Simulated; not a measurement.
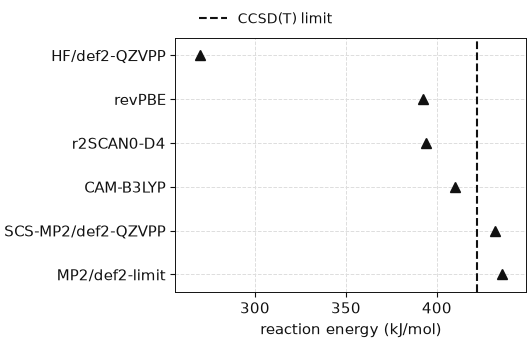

Electronic reaction energy of C₄H₁₀Si (CC[Si]CC) [singlet] → C₃H₈Si (CC[Si]C) [singlet] + CH₂ ([CH2]) [triplet] (SMILES in brackets) at several levels (functionals in def2-TZVPP unless a basis is named), isolated molecules at PBE0-D4 triple-zeta geometries, minima by their frequencies, no zero-point or thermal terms. The line is frozen-core CCSD(T) at the basis limit (MP2 extrapolated from triple and quadruple zeta, plus CCSD(T) less MP2 in a smaller set). No dispersion term is added to revPBE and CAM-B3LYP. The distance of SCS-MP2/def2-QZVPP to the limit includes basis error. The limit lies 11.0 kJ/mol from CCSD(T)/def2-TZVPP, so the line itself is uncertain by a part of that.

What range do the values span, the line included?

From 269.6 kJ/mol (HF/def2-QZVPP) to 435.9 kJ/mol (MP2/def2-limit).

Which level comes closest to the line (CCSD(T) limit), and which misses most?

Closest SCS-MP2/def2-QZVPP (432.2 kJ/mol), against 422.2 kJ/mol; farthest HF/def2-QZVPP (269.6 kJ/mol).

Known limits of this run: one conformer of each flexible molecule; other spin states of the triplet species weren't compared here.
